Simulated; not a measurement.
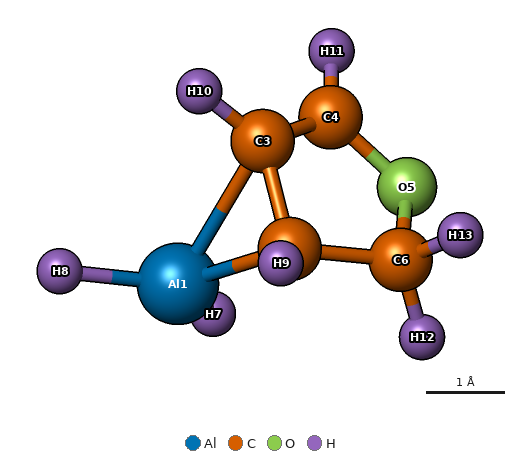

The starting structure (ball-and-stick view, seen at a tilt; atoms are numbered from 1 in the order of the input). Sticks mark near contacts.

**Geometry relaxation of C₄H₇AlO**

C₄H₇AlO, computed with RKS B3LYP-D4/def2-SVP.

Figures and captions count atoms from 1; the log counts them from 0 in places.

## Output
```
The last accepted step is kept in [file] (removed where the run ends without a failure and the disk answers)
Engine: dft, x86_64-unknown-linux-gnu
Functional definition: B3LYP
  parameter a0 = 0.2
  parameter ax = 0.72
  parameter ac = 0.81
  exchange = (1 - a0 - ax)*slater_x + ax*b88_x + a0*exact_x
  correlation = (1 - ac)*vwn_rpa_c + ac*lyp_c
1364 factors; integrals over basis functions are off by at most 4.1e-4 eV
mean field evaluation 1: about -12891.2995 eV, gradient 5.2e1 eV
mean field evaluation 2: about -12882.7830 eV, gradient 7.6e1 eV
mean field evaluation 4: about -12898.3787 eV, gradient 2.7e0 eV
mean field evaluation 8: about -12898.4242 eV, gradient 3.6e-1 eV
mean field evaluation 16: about -12898.4245 eV, gradient 7.3e-5 eV
mean field -12898.42449089 eV, -474.0083571742 hartree, gradient 9.1e-6 eV, S^2 0.000000; 0 other end points of the search recorded, 0 dependent functions left out
the calculation of the forces begins
reference -12898.42476393 eV, -474.0083672080 hartree; 26, 26 occupied and 97, 97 virtual orbitals, 1364 factors
relax step   1: F+E_penalty+E_count = -12898.92876668 eV  Δ(F+E_penalty+E_count) = +0.000e0 eV  max|allowed force component| = 4.089e-1 eV/Å  Δτ_max = 0.0000 Å  (29 SCF iters, accepted)
these checks for a lower state are left out or cut short: starts, cluster_reference, orbital_swaps, neighbouring_geometries, increment
1364 factors; integrals over basis functions are off by at most 4.0e-4 eV
mean field -12898.44210396 eV, -474.0090044425 hartree, gradient 8.3e-6 eV, S^2 0.000000; 0 other end points of the search recorded, 0 dependent functions left out
the calculation of the forces begins
reference -12898.44237624 eV, -474.0090144487 hartree; 26, 26 occupied and 97, 97 virtual orbitals, 1364 factors
relax step   2: F+E_penalty+E_count = -12898.94688234 eV  Δ(F+E_penalty+E_count) = -1.812e-2 eV  max|allowed force component| = 2.003e-1 eV/Å  Δτ_max = 0.0307 Å  (30 SCF iters, accepted)
these checks for a lower state are left out or cut short: starts, cluster_reference, orbital_swaps, neighbouring_geometries, increment
1364 factors; integrals over basis functions are off by at most 3.9e-4 eV
mean field evaluation 32: about -12898.4466 eV, gradient 8.8e-6 eV
mean field -12898.44660019 eV, -474.0091696759 hartree, gradient 8.8e-6 eV, S^2 0.000000; 0 other end points of the search recorded, 0 dependent functions left out
the calculation of the forces begins
reference -12898.44687226 eV, -474.0091796741 hartree; 26, 26 occupied and 97, 97 virtual orbitals, 1364 factors
relax step   3: F+E_penalty+E_count = -12898.95123757 eV  Δ(F+E_penalty+E_count) = -4.355e-3 eV  max|allowed force component| = 6.231e-2 eV/Å  Δτ_max = 0.0329 Å  (30 SCF iters, accepted)
these checks for a lower state are left out or cut short: starts, cluster_reference, orbital_swaps, neighbouring_geometries, increment
1364 factors; integrals over basis functions are off by at most 3.9e-4 eV
mean field -12898.44898916 eV, -474.0092574687 hartree, gradient 9.2e-6 eV, S^2 0.000000; 0 other end points of the search recorded, 0 dependent functions left out
the calculation of the forces begins
reference -12898.44926127 eV, -474.0092674688 hartree; 26, 26 occupied and 97, 97 virtual orbitals, 1364 factors
relax step   4: F+E_penalty+E_count = -12898.95286200 eV  Δ(F+E_penalty+E_count) = -1.624e-3 eV  max|allowed force component| = 6.569e-2 eV/Å  Δτ_max = 0.0339 Å  (30 SCF iters, accepted)
these checks for a lower state are left out or cut short: starts, cluster_reference, orbital_swaps, neighbouring_geometries, increment
1364 factors; integrals over basis functions are off by at most 3.9e-4 eV
mean field -12898.44950527 eV, -474.0092764355 hartree, gradient 8.6e-6 eV, S^2 0.000000; 0 other end points of the search recorded, 0 dependent functions left out
the calculation of the forces begins
reference -12898.44977746 eV, -474.0092864385 hartree; 26, 26 occupied and 97, 97 virtual orbitals, 1364 factors
relax step   5: F+E_penalty+E_count = -12898.95311865 eV  Δ(F+E_penalty+E_count) = -2.567e-4 eV  max|allowed force component| = 7.004e-2 eV/Å  Δτ_max = 0.0280 Å  (30 SCF iters, accepted)
these checks for a lower state are left out or cut short: starts, cluster_reference, orbital_swaps, neighbouring_geometries, increment
1364 factors; integrals over basis functions are off by at most 3.9e-4 eV
mean field -12898.45040578 eV, -474.0093095289 hartree, gradient 2.6e-5 eV, S^2 0.000000; 0 other end points of the search recorded, 0 dependent functions left out
the calculation of the forces begins
reference -12898.45067810 eV, -474.0093195365 hartree; 26, 26 occupied and 97, 97 virtual orbitals, 1364 factors
relax step   6: F+E_penalty+E_count = -12898.95358876 eV  Δ(F+E_penalty+E_count) = -4.701e-4 eV  max|allowed force component| = 2.502e-2 eV/Å  Δτ_max = 0.0090 Å  (25 SCF iters, accepted)
these checks for a lower state are left out or cut short: starts, cluster_reference, orbital_swaps, neighbouring_geometries, increment
1364 factors; integrals over basis functions are off by at most 3.9e-4 eV
mean field -12898.45046222 eV, -474.0093116028 hartree, gradient 1.6e-5 eV, S^2 0.000000; 0 other end points of the search recorded, 0 dependent functions left out
the calculation of the forces begins
reference -12898.45073446 eV, -474.0093216075 hartree; 26, 26 occupied and 97, 97 virtual orbitals, 1364 factors
relax step   7: F+E_penalty+E_count = -12898.95367877 eV  Δ(F+E_penalty+E_count) = -9.001e-5 eV  max|allowed force component| = 7.116e-3 eV/Å  Δτ_max = 0.0045 Å  (23 SCF iters, accepted)
these checks for a lower state are left out or cut short: starts, cluster_reference, orbital_swaps, neighbouring_geometries, increment
1364 factors; integrals over basis functions are off by at most 3.9e-4 eV
mean field evaluation 64: about -12898.4506 eV, gradient 7.8e-6 eV
mean field -12898.45055845 eV, -474.0093151393 hartree, gradient 7.8e-6 eV, S^2 0.000000; 0 other end points of the search recorded, 0 dependent functions left out
the calculation of the forces begins
reference -12898.45083069 eV, -474.0093251440 hartree; 26, 26 occupied and 97, 97 virtual orbitals, 1364 factors
relax step   8: F+E_penalty+E_count = -12898.95370112 eV  Δ(F+E_penalty+E_count) = -2.235e-5 eV  max|allowed force component| = 4.724e-3 eV/Å  Δτ_max = 0.0025 Å  (23 SCF iters, accepted)
these checks for a lower state are left out or cut short: starts, cluster_reference, orbital_swaps, neighbouring_geometries, increment
1364 factors; integrals over basis functions are off by at most 3.9e-4 eV
mean field -12898.45066226 eV, -474.0093189543 hartree, gradient 2.0e-5 eV, S^2 0.000000; 0 other end points of the search recorded, 0 dependent functions left out
the calculation of the forces begins
reference -12898.45093449 eV, -474.0093289584 hartree; 26, 26 occupied and 97, 97 virtual orbitals, 1364 factors
relax step   9: F+E_penalty+E_count = -12898.95371416 eV  Δ(F+E_penalty+E_count) = -1.304e-5 eV  max|allowed force component| = 2.601e-3 eV/Å  Δτ_max = 0.0036 Å  (22 SCF iters, accepted)
```

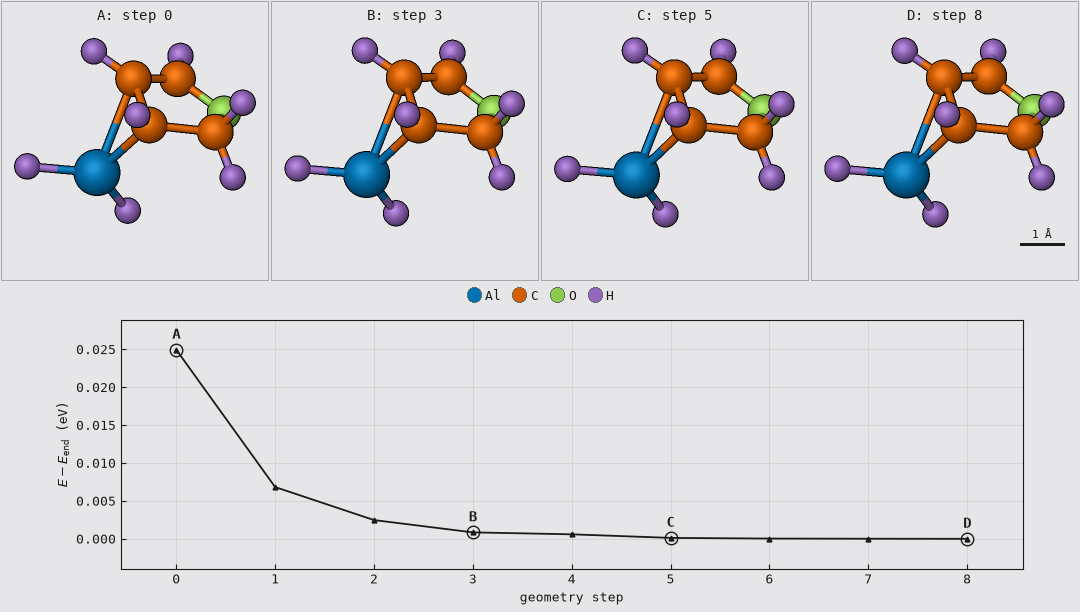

Frames of the relaxation (ball-and-stick view, seen at a tilt) above the curves, on which the letters mark them (the first geometry is step 0 here and step 1 in the log).

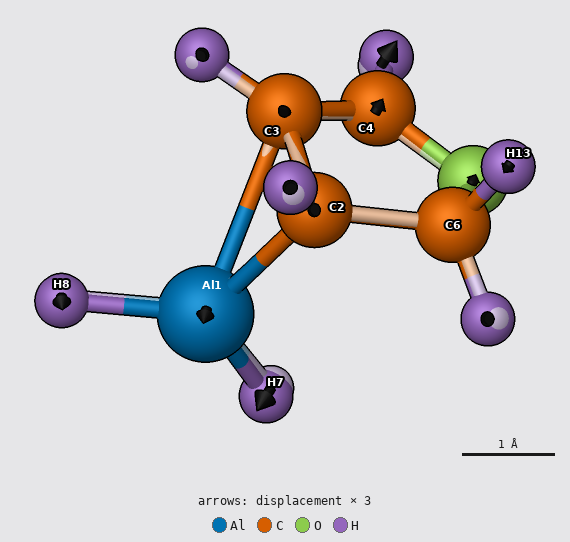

Start (faint) and end (solid) with the displacements as black arrows, magnified 3 times (ball-and-stick view, seen at a tilt). The two geometries are laid on each other by the best rigid fit. After 8 geometry steps the energy has fallen by 0.025 eV. The largest force component goes from 0.41 to 0.0026 eV/Å. The largest moves after the best rigid fit, 0.12 Å, are those of H7 and H11. Largest moves by element: H 0.12 Å, Al 0.07 Å, C 0.06 Å, O 0.04 Å. Among the contacts that change: Al1–C3 2.295 → 2.376 Å, Al1–C2 1.998 → 1.981 Å, Al1–H7 1.599 → 1.584 Å, Al1–H8 1.600 → 1.585 Å. Among the angles that change: Al1–C2–C3 80.2° → 84.3°, Al1–C3–C2 59.1° → 56.1°, Al1–C3–C4 102.8° → 105.7°. (Atoms are counted from 1 in the order of the input.)

```
1364 factors; integrals over basis functions are off by at most 3.9e-4 eV
mean field -12898.45066226 eV, -474.0093189543 hartree, gradient 2.0e-5 eV, S^2 0.000000; 1 other end points of the search recorded, 0 dependent functions left out
the calculation of the forces begins
reference -12898.45093449 eV, -474.0093289584 hartree; 26, 26 occupied and 97, 97 virtual orbitals, 1364 factors
Total energy: -12898.95398639 eV, -474.0278157747 hartree
Atom 0 at    -1.670527    -0.293700    -0.732544 Å, force    -0.001001    -0.000725    -0.002150 eV/Å
Atom 1 at    -0.308368     0.856258     0.131870 Å, force    -0.000651     0.002601     0.001277 eV/Å
Atom 2 at     0.636802     0.249872    -0.895558 Å, force     0.000562    -0.000435    -0.002513 eV/Å
Atom 3 at     1.297164    -0.766479    -0.288031 Å, force    -0.000001     0.000024     0.002221 eV/Å
Atom 4 at     1.057398    -0.873662     1.031771 Å, force    -0.000309     0.000649    -0.000937 eV/Å
Atom 5 at     0.310001     0.314976     1.430605 Å, force     0.001923     0.000028     0.001929 eV/Å
Atom 6 at    -1.942217    -1.723614    -0.108286 Å, force     0.000087     0.000445     0.000794 eV/Å
Atom 7 at    -2.323455     0.191347    -2.093316 Å, force    -0.000235    -0.000538     0.000067 eV/Å
Atom 8 at    -0.394984     1.949755     0.099276 Å, force     0.000350    -0.000902     0.000275 eV/Å
Atom 9 at     0.746793     0.541105    -1.940244 Å, force     0.000187    -0.000450     0.000753 eV/Å
Atom 10 at     1.980819    -1.506952    -0.705895 Å, force    -0.000318     0.000369    -0.000715 eV/Å
Atom 11 at    -0.403195     0.002875     2.205540 Å, force     0.000246    -0.000049    -0.001062 eV/Å
Atom 12 at     1.034169     1.023518     1.879612 Å, force    -0.000841    -0.001018     0.000062 eV/Å
Dipole moment:     0.201902     0.246161     0.039184 e Å
```

## Trajectory as extended XYZ (Å, eV, eV/Å), 9 frames, from step=1 to step=9
```
13
Properties=species:S:1:pos:R:3:forces:R:3 step=1 energy=-12898.92877
Al   -1.6101   -0.3173   -0.7559   -0.0951  -0.0456   0.0216
C    -0.3057    0.8918    0.1552   -0.1518   0.0572  -0.1023
C     0.6036    0.2727   -0.8901    0.4089  -0.3517   0.0635
C     1.2373   -0.7869   -0.2947   -0.0740   0.2011  -0.1538
O     1.0185   -0.8898    1.0312   -0.1253   0.2671  -0.2601
C     0.3140    0.3345    1.4426    0.1071  -0.0419   0.2776
H    -1.8340   -1.7649   -0.1152    0.0028   0.1950  -0.0952
H    -2.2714    0.1611   -2.1324    0.0733  -0.0652   0.1808
H    -0.4116    1.9902    0.1238    0.0541  -0.2499   0.0153
H     0.7199    0.5791   -1.9382   -0.0190  -0.0943   0.2669
H     1.8787   -1.5653   -0.7314   -0.1599   0.2180   0.0948
H    -0.3993    0.0424    2.2366    0.1736   0.0772  -0.2002
H     1.0804    1.0178    1.8834   -0.1947  -0.1671  -0.1090
13
Properties=species:S:1:pos:R:3:forces:R:3 step=2 energy=-12898.94688
Al   -1.6171   -0.3167   -0.7493   -0.0539   0.0390   0.0443
C    -0.3067    0.8831    0.1488   -0.1010   0.0041  -0.0409
C     0.6143    0.2689   -0.8894    0.2003  -0.1108  -0.0078
C     1.2489   -0.7795   -0.2955   -0.0556   0.0834  -0.0337
O     1.0171   -0.8862    1.0246   -0.0423   0.1051  -0.0076
C     0.3112    0.3318    1.4387    0.0839  -0.0956   0.0509
H    -1.8603   -1.7491   -0.1170    0.0016   0.0213  -0.0106
H    -2.2805    0.1584   -2.1099    0.0117  -0.0047   0.0178
H    -0.4074    1.9764    0.1181    0.0143  -0.0605  -0.0039
H     0.7346    0.5728   -1.9314   -0.0137  -0.0205   0.0638
H     1.8958   -1.5473   -0.7275   -0.0303   0.0638   0.0236
H    -0.3996    0.0391    2.2260    0.0458   0.0183  -0.0563
H     1.0701    1.0137    1.8786   -0.0605  -0.0429  -0.0396
13
Properties=species:S:1:pos:R:3:forces:R:3 step=3 energy=-12898.95124
Al   -1.6350   -0.3089   -0.7416   -0.0312   0.0264   0.0158
C    -0.3097    0.8733    0.1421   -0.0239  -0.0264  -0.0055
C     0.6242    0.2637   -0.8898    0.0487  -0.0190  -0.0293
C     1.2610   -0.7764   -0.2933    0.0208   0.0496  -0.0080
O     1.0249   -0.8839    1.0249   -0.0298   0.0172   0.0558
C     0.3098    0.3254    1.4337    0.0392  -0.0623  -0.0041
H    -1.8833   -1.7380   -0.1119   -0.0086  -0.0219   0.0051
H    -2.2933    0.1683   -2.1007   -0.0086   0.0041  -0.0162
H    -0.4070    1.9646    0.1112    0.0084   0.0251  -0.0022
H     0.7456    0.5647   -1.9299   -0.0095   0.0038  -0.0221
H     1.9231   -1.5308   -0.7197    0.0082  -0.0104  -0.0090
H    -0.3993    0.0299    2.2176   -0.0179  -0.0053   0.0151
H     1.0594    1.0133    1.8721    0.0043   0.0192   0.0045
13
Properties=species:S:1:pos:R:3:forces:R:3 step=4 energy=-12898.95286
Al   -1.6570   -0.3019   -0.7361    0.0341   0.0478   0.0271
C    -0.3077    0.8657    0.1366   -0.0456  -0.0657  -0.0382
C     0.6337    0.2583   -0.8928    0.0061   0.0249   0.0155
C     1.2824   -0.7682   -0.2894   -0.0313  -0.0195  -0.0264
O     1.0352   -0.8810    1.0271    0.0222  -0.0058   0.0621
C     0.3095    0.3195    1.4317    0.0117  -0.0253  -0.0356
H    -1.9136   -1.7318   -0.1108   -0.0067  -0.0208   0.0088
H    -2.3133    0.1764   -2.0957   -0.0081   0.0082  -0.0167
H    -0.3997    1.9574    0.1060   -0.0002   0.0368  -0.0026
H     0.7508    0.5537   -1.9345   -0.0027   0.0151  -0.0311
H     1.9530   -1.5168   -0.7118    0.0284  -0.0158  -0.0056
H    -0.4021    0.0193    2.2111   -0.0238  -0.0104   0.0262
H     1.0494    1.0148    1.8735    0.0157   0.0304   0.0165
13
Properties=species:S:1:pos:R:3:forces:R:3 step=5 energy=-12898.95312
Al   -1.6677   -0.2910   -0.7284   -0.0627  -0.0700  -0.0581
C    -0.3098    0.8556    0.1303    0.0536   0.0522   0.0387
C     0.6396    0.2523   -0.8961    0.0013  -0.0099   0.0245
C     1.2957   -0.7667   -0.2879   -0.0163  -0.0002  -0.0192
O     1.0479   -0.8783    1.0303    0.0225  -0.0087  -0.0055
C     0.3076    0.3135    1.4289    0.0067   0.0270  -0.0024
H    -1.9330   -1.7232   -0.1059   -0.0059   0.0033   0.0006
H    -2.3237    0.1897   -2.0895   -0.0023   0.0028   0.0031
H    -0.3997    1.9487    0.0996    0.0092   0.0076   0.0008
H     0.7533    0.5447   -1.9400   -0.0016   0.0020   0.0013
H     1.9788   -1.5075   -0.7062    0.0015   0.0008   0.0081
H    -0.4055    0.0075    2.2062   -0.0021  -0.0044   0.0005
H     1.0369    1.0199    1.8733   -0.0039  -0.0023   0.0076
13
Properties=species:S:1:pos:R:3:forces:R:3 step=6 energy=-12898.95359
Al   -1.6710   -0.2950   -0.7336    0.0058   0.0029   0.0072
C    -0.3089    0.8560    0.1317    0.0068  -0.0035  -0.0059
C     0.6401    0.2524   -0.8945   -0.0249  -0.0101   0.0051
C     1.2951   -0.7678   -0.2876    0.0250   0.0141  -0.0041
O     1.0521   -0.8765    1.0318    0.0001  -0.0136  -0.0092
C     0.3101    0.3148    1.4301   -0.0075   0.0171   0.0027
H    -1.9409   -1.7255   -0.1095    0.0014   0.0015  -0.0015
H    -2.3285    0.1892   -2.0926    0.0050   0.0012   0.0005
H    -0.3974    1.9493    0.1006    0.0007   0.0021  -0.0008
H     0.7538    0.5454   -1.9382   -0.0025  -0.0010  -0.0021
H     1.9801   -1.5070   -0.7056   -0.0059  -0.0046   0.0044
H    -0.4023    0.0077    2.2075   -0.0012  -0.0030   0.0000
H     1.0382    1.0223    1.8747   -0.0028  -0.0030   0.0035
13
Properties=species:S:1:pos:R:3:forces:R:3 step=7 energy=-12898.95368
Al   -1.6692   -0.2952   -0.7328    0.0051   0.0056   0.0007
C    -0.3083    0.8574    0.1321   -0.0071  -0.0069  -0.0047
C     0.6377    0.2517   -0.8950   -0.0010   0.0011   0.0033
C     1.2951   -0.7669   -0.2879   -0.0045  -0.0026  -0.0038
O     1.0519   -0.8762    1.0312    0.0069   0.0022  -0.0007
C     0.3097    0.3154    1.4304    0.0020   0.0047   0.0029
H    -1.9376   -1.7259   -0.1090   -0.0008   0.0007   0.0001
H    -2.3240    0.1895   -2.0927    0.0001  -0.0007  -0.0003
H    -0.3966    1.9507    0.1004    0.0018  -0.0006  -0.0011
H     0.7498    0.5440   -1.9391   -0.0005   0.0007   0.0000
H     1.9777   -1.5081   -0.7064    0.0000  -0.0008   0.0023
H    -0.4033    0.0072    2.2069    0.0000  -0.0021  -0.0006
H     1.0377    1.0217    1.8768   -0.0020  -0.0013   0.0017
13
Properties=species:S:1:pos:R:3:forces:R:3 step=8 energy=-12898.95370
Al   -1.6697   -0.2944   -0.7328    0.0006  -0.0004  -0.0006
C    -0.3085    0.8567    0.1321   -0.0026   0.0017   0.0000
C     0.6373    0.2509   -0.8952    0.0001   0.0004  -0.0001
C     1.2960   -0.7667   -0.2879   -0.0035  -0.0034  -0.0001
O     1.0541   -0.8752    1.0315    0.0047   0.0024  -0.0021
C     0.3099    0.3152    1.4306    0.0009   0.0017   0.0017
H    -1.9393   -1.7249   -0.1090   -0.0007   0.0005   0.0002
H    -2.3239    0.1903   -2.0932    0.0004  -0.0001   0.0003
H    -0.3962    1.9501    0.1000    0.0016  -0.0007  -0.0004
H     0.7484    0.5428   -1.9396    0.0000   0.0003   0.0007
H     1.9789   -1.5077   -0.7062    0.0003   0.0003   0.0013
H    -0.4031    0.0055    2.2066    0.0002  -0.0012  -0.0013
H     1.0364    1.0226    1.8779   -0.0020  -0.0013   0.0003
13
Properties=species:S:1:pos:R:3:forces:R:3 step=9 energy=-12898.95371
Al   -1.6705   -0.2937   -0.7325   -0.0010  -0.0007  -0.0022
C    -0.3084    0.8563    0.1319   -0.0007   0.0026   0.0013
C     0.6368    0.2499   -0.8956    0.0006  -0.0004  -0.0025
C     1.2972   -0.7665   -0.2880    0.0000   0.0000   0.0022
O     1.0574   -0.8737    1.0318   -0.0003   0.0006  -0.0009
C     0.3100    0.3150    1.4306    0.0019   0.0000   0.0019
H    -1.9422   -1.7236   -0.1083    0.0001   0.0004   0.0008
H    -2.3235    0.1913   -2.0933   -0.0002  -0.0005   0.0001
H    -0.3950    1.9498    0.0993    0.0003  -0.0009   0.0003
H     0.7468    0.5411   -1.9402    0.0002  -0.0004   0.0008
H     1.9808   -1.5070   -0.7059   -0.0003   0.0004  -0.0007
H    -0.4032    0.0029    2.2055    0.0002   0.0000  -0.0011
H     1.0342    1.0235    1.8796   -0.0008  -0.0010   0.0001
```

The run was set up as follows.

## Input file
```yaml
crystal:
  periodic: [false, false, false]
  atoms:
    - { symbol: Al, position_ang: [-1.610092, -0.317304, -0.755913] }
    - { symbol: C, position_ang: [-0.305687, 0.891787, 0.155172] }
    - { symbol: C, position_ang: [0.603617, 0.272682, -0.890127] }
    - { symbol: C, position_ang: [1.237308, -0.786913, -0.294712] }
    - { symbol: O, position_ang: [1.018476, -0.889773, 1.031182] }
    - { symbol: C, position_ang: [0.313992, 0.334491, 1.442577] }
    - { symbol: H, position_ang: [-1.834008, -1.764889, -0.115171] }
    - { symbol: H, position_ang: [-2.271431, 0.161124, -2.132359] }
    - { symbol: H, position_ang: [-0.411583, 1.99017, 0.123793] }
    - { symbol: H, position_ang: [0.71995, 0.579094, -1.93817] }
    - { symbol: H, position_ang: [1.878676, -1.5653, -0.731437] }
    - { symbol: H, position_ang: [-0.399268, 0.042366, 2.236557] }
    - { symbol: H, position_ang: [1.080449, 1.017765, 1.883409] }
basis:
  gaussian: { orbitals: def2-SVP }
hamiltonian:
  xc: { name: B3LYP }
  dispersion: d4
output:
  forces: true
relax:
  f_tol: 0.003
  max_steps: 120
```

Command:
```bash
dft run input.yaml --threads 1 --pin off --max-ram 2560MiB --backend cpu --events-out ev --progress --plain --runs-dir out
```

## Results in brief

| quantity | value |
| --- | --- |
| outcome | converged |
| total energy | −12898.9540 eV |
| mean-field energy | −12898.4509 eV |
| largest force (length of the vector) at the end | 0.003 eV/Å |
| hardware | 1 thread of Intel Xeon (Granite Rapids), 32 GiB of memory available, shared host |
| wall time | 47 s |
| peak memory | 0.32 GiB |
